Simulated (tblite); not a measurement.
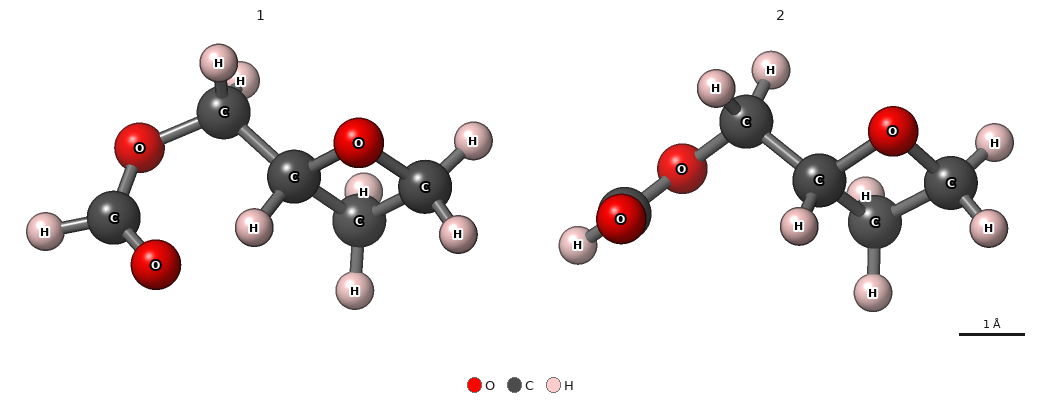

Two geometries of C5H8O3 (charge +1, multiplicity 2), drawn at one scale. One is the start of a relaxation, the other its converged end. A ball-and-stick model, seen at a tilt.

The calculation used GFN2-xTB geometry optimisation, gas phase (tblite). 

> Which of the two is the end point?

Structure 1 is the relaxed one. The energy falls by 12.8 kcal/mol in 101 geometry steps. The largest move after the best rigid fit is that of an O atom, 1.14 Å. By element the largest moves are O 1.14 Å, H 0.70 Å, C 0.26 Å. Some distances before and after: C–H 1.092 → 1.157 Å, C–O 1.448 → 1.383 Å, C–O 1.343 → 1.297 Å, C–O 1.455 → 1.421 Å. Among the angles between lasting bonds that change: C–C–H 112.9° → 101.6°, C–C–C 116.3° → 126.4°, C–O–C 116.3° → 122.0°. Groups turn about C–O by about 50°, C–C by about 35°. The run took 0.6 s on 1 thread of Arm Neoverse V1, with other jobs on the host.
